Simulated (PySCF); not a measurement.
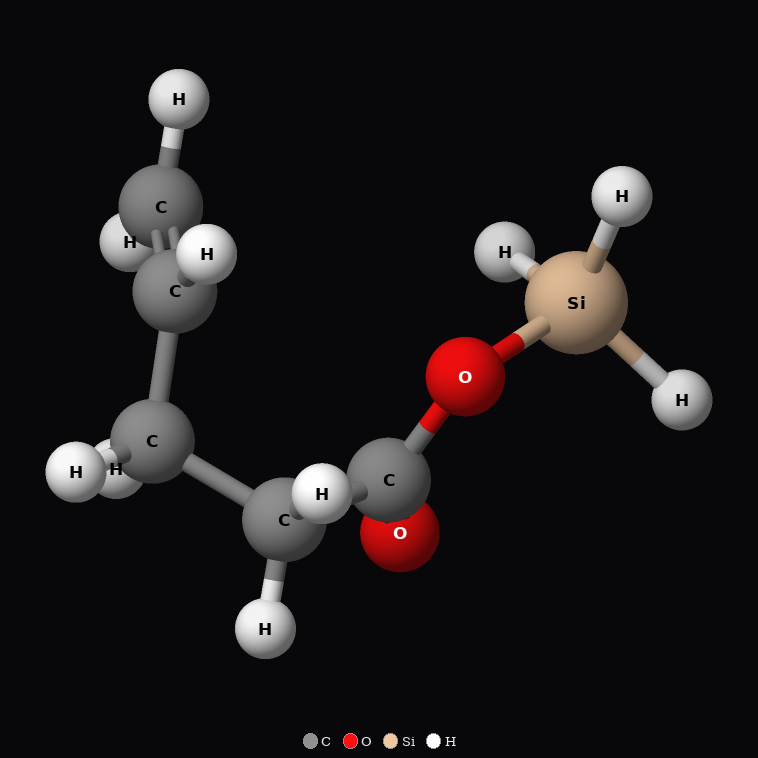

The geometry was computed by an optimisation with GFN2-xTB. No frequency run is at hand to confirm it as a minimum. Level of theory: PBE0/def2-SVPD, gas phase (PySCF 2.14.0). Excitations: vertical, linear response.

What does the calculation give?

The species is C₅H₁₀O₂Si (`C=CCCC(=O)O[SiH3]`).
- dipole moment: 1.97 D
- HOMO energy (Kohn–Sham orbital): −7.67 eV
- LUMO energy (Kohn–Sham orbital): −0.09 eV
- HOMO–LUMO gap: 7.58 eV
- mean static polarisability: 89.9 bohr³
- lowest vertical singlet excitation: 5.78 eV
- its oscillator strength: 0.002
- brightest of the 6 lowest singlets: 7.37 eV
- its oscillator strength: 0.19

The geometry is semi-empirical. Around Si such bond lengths and angles can be off by a tenth of an ångström or more and by several degrees, and values that hang on the shape move with them.

Timing: the TDDFT PBE0/def2-SVPD run behind this (18 atoms in its input) took 24 s of wall time on one thread of AMD EPYC 9R45, with a peak memory of 0.96 GiB. The host was shared with other jobs.
